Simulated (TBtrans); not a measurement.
# Conductance against thickness: layers of NaF(001) between Mo(100) leads

Runs of layers of NaF(001) between Mo(100) leads, by LDA in SIESTA and TBtrans, SZP basis; each point is a run of its own. The atoms stand where they were built, without relaxation. Both spins are treated alike. The vertical scale is logarithmic.

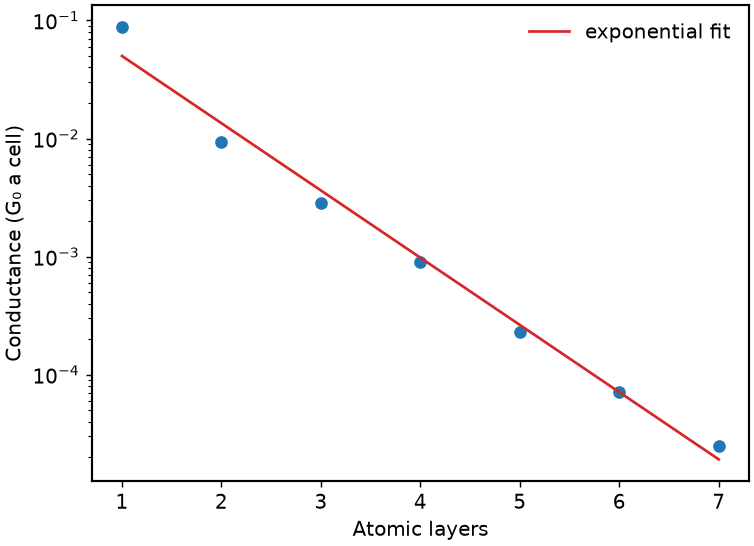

The conductance falls by a factor e for every 0.76 layers, which is a decay of β = 1.31 per layer.

| Atomic layers | Conductance (G₀ a cell) |
| --- | --- |
| 1 | 0.0879 |
| 2 | 0.00926 |
| 3 | 0.00283 |
| 4 | 0.000897 |
| 5 | 0.000232 |
| 6 | 7.16 × 10⁻⁵ |
| 7 | 2.51 × 10⁻⁵ |

Values given without a source come from calculations.

Wall times in the study that this comes from, which may hold more runs than are used here (TBtrans, transmission, LDA, k-mesh 8×8×2, basis SZP, transverse mesh 16×16), all on 4 MPI ranks of Arm Neoverse V1, shared host:

| formula | atoms | wall time |
| --- | --- | --- |
| NaMo13F | 15 | 31 s |
| NaMo6F | 16 | 32 s |
| Na3Mo13F3 | 19 | 32 s |
| NaMo3F | 20 | 32 s |
| Na5Mo13F5 | 23 | 33 s |
| NaMo2F | 24 | 34 s |
| Na7Mo13F7 | 27 | 36 s |

Each time is that of one step. Some steps read the files of earlier runs, which need not all be listed here.
